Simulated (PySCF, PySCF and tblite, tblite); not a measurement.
**C₇H₈O₂: conformers and averaged spectra**

Which conformers does C₇H₈O₂ (`C=CC(=C)C(=C)OC=O`) populate, and what do their averaged NMR parameters look like?

Computed with tblite 0.8.0 (tight binding) and PySCF 2.14.0 (DFT, with response routines of our own); each step states its level. Atoms count from 0 throughout.

## Step 1: The molecule as given

17 atoms, charge 0, multiplicity 1; geometry from: MMFF94s geometry.

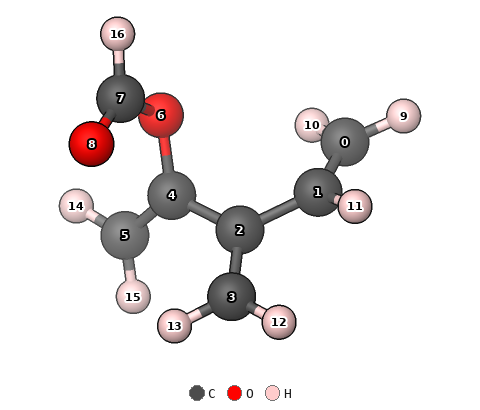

The starting geometry (carbon dark grey, oxygen red, hydrogen pink), atoms numbered.

## Step 2: GFN2-xTB relaxation, conformer 1

What the job is given:

```
{"job": {"xc": "GFN2-xTB", "basis": "xTB", "kind": "relax"}, "charge": 0, "multiplicity": 1}
C     -2.386700     0.636600     0.109900
C     -1.235700     1.123300    -0.356300
C      0.013600     0.341800    -0.466800
C      0.934800     0.812100    -1.337300
C      0.332800    -0.810400     0.382400
C      0.794900    -1.979000    -0.087900
O      0.035600    -0.656000     1.735300
C      1.030600    -0.019100     2.439100
O      2.121500     0.353100     2.041100
H     -3.275400     1.277000     0.167600
H     -2.514200    -0.392700     0.429700
H     -1.197800     2.155200    -0.666700
H      0.764200     1.680300    -1.939800
H      1.911300     0.327100    -1.428100
H      0.987500    -2.795800     0.592500
H      0.993800    -2.136700    -1.127600
H      0.682200     0.095100     3.478400
```

The run is started by

```bash
OMP_NUM_THREADS=1 python ens_run.py task.json out
```

One launch serves the whole session.

Output:

```text
step      E/eV     max force
  0    -737.44821    2.496
  1    -737.56215    2.421
  2    -737.60889    0.826
  3    -737.61894    0.383
  4    -737.62343    0.162
  5    -737.62700    0.143
  6    -737.63027    0.151
  7    -737.63367    0.161
  8    -737.63740    0.143
  9    -737.64004    0.126
 10    -737.64190    0.116
 11    -737.64375    0.141
 12    -737.64601    0.142
 13    -737.64816    0.119
 14    -737.65008    0.100
 15    -737.65196    0.117
 16    -737.65389    0.151
 17    -737.65570    0.111
 18    -737.65719    0.091
 19    -737.65867    0.100
 20    -737.66047    0.135
 21    -737.66210    0.123
 22    -737.66309    0.070
 23    -737.66371    0.062
 24    -737.66443    0.068
 25    -737.66530    0.098
 26    -737.66612    0.081
 27    -737.66673    0.066
 28    -737.66730    0.069
 29    -737.66802    0.091
 30    -737.66896    0.121
 31    -737.66993    0.102
 32    -737.67075    0.065
 33    -737.67139    0.060
 34    -737.67190    0.054
 35    -737.67226    0.047
 36    -737.67252    0.034
 37    -737.67252    0.034
 38    -737.67266    0.030
 39    -737.67313    0.033
 40    -737.67326    0.035
 41    -737.67376    0.050
 42    -737.67422    0.066
 43    -737.67459    0.056
 44    -737.67484    0.051
 45    -737.67507    0.034
 46    -737.67541    0.045
 47    -737.67567    0.053
 48    -737.67598    0.053
 49    -737.67625    0.041
 50    -737.67656    0.048
 51    -737.67698    0.056
 52    -737.67756    0.065
 53    -737.67828    0.061
 54    -737.67907    0.075
 55    -737.67983    0.076
 56    -737.68055    0.060
 57    -737.68124    0.068
 58    -737.68195    0.065
 59    -737.68271    0.070
 60    -737.68362    0.075
 61    -737.68461    0.072
 62    -737.68555    0.067
 63    -737.68628    0.162
 64    -737.68659    0.132
 65    -737.68776    0.093
 66    -737.68886    0.188
 67    -737.69001    0.204
 68    -737.69121    0.153
 69    -737.69223    0.115
 70    -737.69312    0.058
 71    -737.69360    0.235
 72    -737.69514    0.089
 73    -737.69661    0.106
 74    -737.69833    0.375
 75    -737.69953    0.198
 76    -737.70049    0.072
 77    -737.70167    0.276
 78    -737.70283    0.195
 79    -737.70569    0.112
 80    -737.70717    0.094
 81    -737.70912    0.200
 82    -737.71008    0.278
 83    -737.71171    0.095
 84    -737.71329    0.123
 85    -737.71509    0.117
 86    -737.71654    0.108
 87    -737.71799    0.078
 88    -737.71892    0.059
 89    -737.71942    0.118
 90    -737.71991    0.080
 91    -737.72042    0.071
 92    -737.72136    0.060
 93    -737.72177    0.061
 94    -737.72280    0.071
 95    -737.72378    0.095
 96    -737.72501    0.092
 97    -737.72612    0.089
 98    -737.72716    0.092
 99    -737.72797    0.074
100    -737.72858    0.049
101    -737.72896    0.070
102    -737.72922    0.061
103    -737.72943    0.046
104    -737.72979    0.049
105    -737.73018    0.043
106    -737.73084    0.059
107    -737.73153    0.075
108    -737.73222    0.078
109    -737.73288    0.042
110    -737.73355    0.042
111    -737.73403    0.044
112    -737.73430    0.043
113    -737.73448    0.033
114    -737.73464    0.022
115    -737.73478    0.016
116    -737.73488    0.021
117    -737.73493    0.020
118    -737.73498    0.015
119    -737.73503    0.011
120    -737.73506    0.011
121    -737.73509    0.011
122    -737.73511    0.010
123    -737.73513    0.008
124    -737.73515    0.009
125    -737.73515    0.006
126    -737.73516    0.007
127    -737.73517    0.009
128    -737.73518    0.009
129    -737.73519    0.008
130    -737.73520    0.008
131    -737.73522    0.009
132    -737.73523    0.010
133    -737.73525    0.011
134    -737.73527    0.012
135    -737.73529    0.011
136    -737.73531    0.013
137    -737.73533    0.012
138    -737.73535    0.009
139    -737.73536    0.009
140    -737.73537    0.007
141    -737.73537    0.005
142    -737.73538    0.006
143    -737.73539    0.007
144    -737.73540    0.009
145    -737.73542    0.009
146    -737.73544    0.010
147    -737.73545    0.010
148    -737.73546    0.009
149    -737.73547    0.011
150    -737.73548    0.011
151    -737.73549    0.009
152    -737.73550    0.006
153    -737.73551    0.006
154    -737.73552    0.008
155    -737.73553    0.009
156    -737.73554    0.008
157    -737.73555    0.005
158    -737.73556    0.006
159    -737.73556    0.005
160    -737.73557    0.005
161    -737.73557    0.005
162    -737.73557    0.004
```

Wall time 0.92 s (1 thread of Intel Xeon Platinum 8488C, shared host).

Relaxing gained 0.287 eV and moved the atoms by 0.46 Å on average (rms).

GFN2-xTB relaxation, conformer 2:

What the job is given:

```
{"job": {"xc": "GFN2-xTB", "basis": "xTB", "kind": "relax"}, "charge": 0, "multiplicity": 1}
C     -0.775700    -2.248800    -0.720300
C     -1.449800    -1.102100    -0.483400
C     -0.824700     0.131000     0.001600
C     -1.515600     1.288400    -0.200700
C      0.430000     0.208700     0.740500
C      0.632100    -0.462300     1.874100
O      1.407700     0.992700     0.067800
C      2.346700     1.699300     0.774700
O      2.451800     1.836700     1.979200
H     -1.318500    -3.124800    -1.071000
H      0.285600    -2.337300    -0.585300
H     -2.523100    -1.092400    -0.648000
H     -2.474900     1.308800    -0.697200
H     -1.129900     2.232700     0.162600
H      1.582500    -0.427400     2.402400
H     -0.152400    -1.059400     2.336600
H      3.021200     2.168200     0.045400
```

Output:

```text
step      E/eV     max force
  0    -737.44772    2.618
  1    -737.55710    2.205
  2    -737.61437    0.626
  3    -737.62368    0.406
  4    -737.63185    0.211
  5    -737.63916    0.199
  6    -737.64386    0.201
  7    -737.64895    0.165
  8    -737.65206    0.175
  9    -737.65424    0.125
 10    -737.65621    0.136
 11    -737.65856    0.137
 12    -737.66092    0.119
 13    -737.66300    0.109
 14    -737.66489    0.111
 15    -737.66671    0.128
 16    -737.66840    0.109
 17    -737.67001    0.096
 18    -737.67180    0.108
 19    -737.67410    0.161
 20    -737.67670    0.150
 21    -737.67858    0.097
 22    -737.67958    0.089
 23    -737.68020    0.072
 24    -737.68089    0.078
 25    -737.68154    0.057
 26    -737.68202    0.045
 27    -737.68237    0.049
 28    -737.68275    0.052
 29    -737.68326    0.061
 30    -737.68384    0.053
 31    -737.68439    0.058
 32    -737.68493    0.059
 33    -737.68556    0.071
 34    -737.68627    0.068
 35    -737.68694    0.067
 36    -737.68750    0.061
 37    -737.68801    0.060
 38    -737.68858    0.065
 39    -737.68921    0.061
 40    -737.68985    0.070
 41    -737.69055    0.072
 42    -737.69141    0.083
 43    -737.69247    0.088
 44    -737.69351    0.089
 45    -737.69430    0.099
 46    -737.69488    0.076
 47    -737.69538    0.061
 48    -737.69581    0.050
 49    -737.69613    0.044
 50    -737.69639    0.044
 51    -737.69671    0.049
 52    -737.69710    0.063
 53    -737.69749    0.054
 54    -737.69781    0.054
 55    -737.69805    0.043
 56    -737.69821    0.030
 57    -737.69821    0.030
 58    -737.69829    0.028
 59    -737.69838    0.030
 60    -737.69844    0.024
 61    -737.69860    0.067
 62    -737.69873    0.064
 63    -737.69882    0.029
 64    -737.69892    0.029
 65    -737.69908    0.079
 66    -737.69928    0.095
 67    -737.69946    0.071
 68    -737.69962    0.046
 69    -737.69979    0.066
 70    -737.69997    0.076
 71    -737.70013    0.052
 72    -737.70027    0.036
 73    -737.70041    0.061
 74    -737.70056    0.072
 75    -737.70066    0.049
 76    -737.70074    0.023
 77    -737.70080    0.032
 78    -737.70087    0.039
 79    -737.70095    0.029
 80    -737.70103    0.021
 81    -737.70113    0.047
 82    -737.70126    0.067
 83    -737.70142    0.061
 84    -737.70158    0.033
 85    -737.70172    0.028
 86    -737.70184    0.042
 87    -737.70195    0.043
 88    -737.70209    0.037
 89    -737.70227    0.044
 90    -737.70249    0.052
 91    -737.70272    0.063
 92    -737.70295    0.042
 93    -737.70320    0.048
 94    -737.70348    0.058
 95    -737.70380    0.051
 96    -737.70407    0.038
 97    -737.70425    0.030
 98    -737.70439    0.038
 99    -737.70451    0.106
100    -737.70470    0.049
101    -737.70490    0.029
102    -737.70504    0.046
103    -737.70517    0.049
104    -737.70528    0.029
105    -737.70535    0.017
106    -737.70540    0.019
107    -737.70544    0.023
108    -737.70548    0.018
109    -737.70549    0.008
110    -737.70550    0.006
111    -737.70551    0.012
112    -737.70552    0.020
113    -737.70554    0.020
114    -737.70555    0.013
115    -737.70557    0.008
116    -737.70558    0.009
117    -737.70558    0.012
118    -737.70559    0.010
119    -737.70559    0.005
120    -737.70560    0.004
121    -737.70560    0.007
122    -737.70560    0.008
123    -737.70561    0.007
124    -737.70561    0.004
```

Run time: 0.71 s. Hardware: 1 thread of Intel Xeon Platinum 8488C, shared host.

The energy fell by 0.258 eV, and the atoms moved 0.27 Å (root mean square).

## Step 3: GFN2-xTB relaxation, conformer 3

What the job is given:

```
{"job": {"xc": "GFN2-xTB", "basis": "xTB", "kind": "relax"}, "charge": 0, "multiplicity": 1}
C      0.198800     1.952500    -1.379800
C      1.127000     1.317500    -0.684500
C      1.036900    -0.073100    -0.207800
C      2.172800    -0.717200     0.049200
C     -0.249500    -0.725300     0.097300
C     -0.605000    -1.922400    -0.406200
O     -1.026600    -0.009700     1.022000
C     -2.343700     0.178300     0.754700
O     -2.971900    -0.153400    -0.245500
H      0.339000     2.980400    -1.692600
H     -0.745100     1.478000    -1.671200
H      2.048400     1.841600    -0.437500
H      3.142200    -0.274000    -0.100800
H      2.178400    -1.735700     0.453700
H     -1.540800    -2.385600    -0.130300
H      0.030200    -2.449500    -1.096100
H     -2.798000     0.709800     1.606700
```

Output:

```text
step      E/eV     max force
  0    -737.53266    2.761
  1    -737.59073    3.057
  2    -737.64867    0.429
  3    -737.65572    0.369
  4    -737.66179    0.164
  5    -737.66580    0.185
  6    -737.66848    0.150
  7    -737.67110    0.148
  8    -737.67360    0.139
  9    -737.67576    0.117
 10    -737.67771    0.128
 11    -737.67991    0.153
 12    -737.68266    0.183
 13    -737.68592    0.230
 14    -737.68944    0.209
 15    -737.69242    0.135
 16    -737.69445    0.112
 17    -737.69577    0.089
 18    -737.69693    0.096
 19    -737.69834    0.092
 20    -737.69969    0.095
 21    -737.70063    0.074
 22    -737.70125    0.057
 23    -737.70181    0.072
 24    -737.70239    0.069
 25    -737.70293    0.085
 26    -737.70340    0.072
 27    -737.70384    0.058
 28    -737.70426    0.049
 29    -737.70464    0.041
 30    -737.70499    0.048
 31    -737.70535    0.053
 32    -737.70572    0.058
 33    -737.70601    0.039
 34    -737.70601    0.039
 35    -737.70612    0.027
 36    -737.70626    0.065
 37    -737.70634    0.035
 38    -737.70641    0.032
 39    -737.70649    0.026
 40    -737.70653    0.022
 41    -737.70660    0.026
 42    -737.70668    0.025
 43    -737.70676    0.025
 44    -737.70683    0.018
 45    -737.70690    0.022
 46    -737.70697    0.024
 47    -737.70704    0.025
 48    -737.70711    0.021
 49    -737.70716    0.016
 50    -737.70720    0.018
 51    -737.70724    0.020
 52    -737.70730    0.021
 53    -737.70736    0.025
 54    -737.70743    0.024
 55    -737.70750    0.021
 56    -737.70755    0.018
 57    -737.70758    0.015
 58    -737.70761    0.015
 59    -737.70764    0.014
 60    -737.70767    0.018
 61    -737.70769    0.014
 62    -737.70771    0.011
 63    -737.70773    0.011
 64    -737.70775    0.020
 65    -737.70779    0.024
 66    -737.70783    0.019
 67    -737.70787    0.012
 68    -737.70789    0.010
 69    -737.70791    0.017
 70    -737.70793    0.017
 71    -737.70795    0.010
 72    -737.70795    0.007
 73    -737.70796    0.007
 74    -737.70797    0.008
 75    -737.70798    0.008
 76    -737.70799    0.007
 77    -737.70800    0.007
 78    -737.70800    0.008
 79    -737.70801    0.007
 80    -737.70801    0.006
 81    -737.70802    0.005
 82    -737.70802    0.007
 83    -737.70803    0.010
 84    -737.70803    0.007
 85    -737.70804    0.004
```

It took 0.46 s on 1 thread of Intel Xeon Platinum 8488C, shared host.

The energy fell by 0.175 eV, and the atoms moved 0.13 Å (root mean square).

GFN2-xTB relaxation, conformer 4:

What the job is given:

```
{"job": {"xc": "GFN2-xTB", "basis": "xTB", "kind": "relax"}, "charge": 0, "multiplicity": 1}
C     -1.208400    -1.715500    -0.915200
C     -1.656000    -0.549600    -0.410100
C     -0.776900     0.511500     0.097800
C     -1.289500     1.771800     0.107100
C      0.556800     0.299300     0.643000
C      0.824700    -0.557500     1.627100
O      1.547700     1.148900     0.102700
C      2.399700     0.520300    -0.757000
O      2.406600    -0.658600    -1.109100
H     -1.924500    -2.458800    -1.266900
H     -0.162400    -1.947200    -1.007900
H     -2.728500    -0.382100    -0.358200
H     -2.290100     1.992700    -0.240600
H     -0.710700     2.601500     0.498200
H      1.831700    -0.649200     2.024500
H      0.053900    -1.180800     2.076100
H      3.118700     1.265400    -1.121300
```

Output:

```text
step      E/eV     max force
  0    -737.43209    3.090
  1    -737.53941    3.259
  2    -737.61602    0.668
  3    -737.62613    0.461
  4    -737.63311    0.176
  5    -737.63712    0.130
  6    -737.63949    0.137
  7    -737.64223    0.146
  8    -737.64499    0.165
  9    -737.64784    0.187
 10    -737.65056    0.151
 11    -737.65341    0.154
 12    -737.65649    0.146
 13    -737.65954    0.180
 14    -737.66281    0.219
 15    -737.66622    0.205
 16    -737.66883    0.132
 17    -737.67034    0.111
 18    -737.67131    0.092
 19    -737.67232    0.085
 20    -737.67352    0.087
 21    -737.67449    0.083
 22    -737.67520    0.079
 23    -737.67590    0.080
 24    -737.67690    0.112
 25    -737.67816    0.107
 26    -737.67934    0.099
 27    -737.68018    0.084
 28    -737.68083    0.066
 29    -737.68144    0.069
 30    -737.68198    0.049
 31    -737.68243    0.062
 32    -737.68284    0.056
 33    -737.68324    0.057
 34    -737.68355    0.040
 35    -737.68376    0.032
 36    -737.68376    0.032
 37    -737.68384    0.025
 38    -737.68406    0.028
 39    -737.68411    0.039
 40    -737.68424    0.040
 41    -737.68461    0.049
 42    -737.68476    0.035
 43    -737.68497    0.045
 44    -737.68526    0.053
 45    -737.68570    0.057
 46    -737.68611    0.049
 47    -737.68647    0.045
 48    -737.68678    0.053
 49    -737.68712    0.054
 50    -737.68751    0.043
 51    -737.68783    0.043
 52    -737.68810    0.042
 53    -737.68841    0.043
 54    -737.68884    0.058
 55    -737.68934    0.060
 56    -737.68979    0.053
 57    -737.69017    0.051
 58    -737.69054    0.061
 59    -737.69100    0.066
 60    -737.69147    0.055
 61    -737.69189    0.063
 62    -737.69227    0.056
 63    -737.69266    0.062
 64    -737.69304    0.062
 65    -737.69333    0.041
 66    -737.69360    0.039
 67    -737.69393    0.068
 68    -737.69439    0.072
 69    -737.69498    0.093
 70    -737.69554    0.064
 71    -737.69586    0.040
 72    -737.69613    0.040
 73    -737.69638    0.039
 74    -737.69661    0.065
 75    -737.69678    0.037
 76    -737.69699    0.034
 77    -737.69726    0.046
 78    -737.69756    0.053
 79    -737.69793    0.046
 80    -737.69830    0.049
 81    -737.69860    0.043
 82    -737.69882    0.038
 83    -737.69900    0.032
 84    -737.69917    0.034
 85    -737.69934    0.035
 86    -737.69949    0.029
 87    -737.69963    0.030
 88    -737.69976    0.040
 89    -737.69991    0.056
 90    -737.70012    0.038
 91    -737.70049    0.049
 92    -737.70063    0.046
 93    -737.70088    0.052
 94    -737.70118    0.055
 95    -737.70162    0.056
 96    -737.70212    0.054
 97    -737.70237    0.168
 98    -737.70318    0.072
 99    -737.70379    0.060
100    -737.70511    0.100
101    -737.70561    0.123
102    -737.70608    0.073
103    -737.70646    0.105
104    -737.70649    0.126
105    -737.70670    0.022
106    -737.70677    0.042
107    -737.70685    0.061
108    -737.70695    0.049
109    -737.70703    0.032
110    -737.70710    0.019
111    -737.70717    0.018
112    -737.70725    0.019
113    -737.70733    0.027
114    -737.70742    0.022
115    -737.70747    0.014
116    -737.70749    0.014
117    -737.70751    0.018
118    -737.70753    0.012
119    -737.70755    0.009
120    -737.70756    0.008
121    -737.70757    0.009
122    -737.70759    0.011
123    -737.70762    0.014
124    -737.70764    0.011
125    -737.70765    0.008
126    -737.70766    0.009
127    -737.70767    0.009
128    -737.70769    0.010
129    -737.70771    0.011
130    -737.70773    0.012
131    -737.70776    0.011
132    -737.70779    0.011
133    -737.70783    0.013
134    -737.70786    0.016
135    -737.70789    0.014
136    -737.70791    0.017
137    -737.70793    0.014
138    -737.70795    0.014
139    -737.70796    0.011
140    -737.70798    0.010
141    -737.70800    0.015
142    -737.70803    0.019
143    -737.70806    0.018
144    -737.70810    0.016
145    -737.70815    0.018
146    -737.70821    0.026
147    -737.70830    0.034
148    -737.70838    0.030
149    -737.70844    0.033
150    -737.70843    0.056
151    -737.70848    0.013
152    -737.70850    0.012
153    -737.70852    0.014
154    -737.70852    0.007
155    -737.70853    0.005
156    -737.70854    0.008
157    -737.70855    0.008
158    -737.70856    0.011
159    -737.70856    0.005
160    -737.70857    0.006
161    -737.70857    0.004
```

It took 0.95 s on 1 thread of Intel Xeon Platinum 8488C, shared host.

Gain 0.276 eV; displacement 0.41 Å root mean square.

(Part 1 of 4 ends here.)
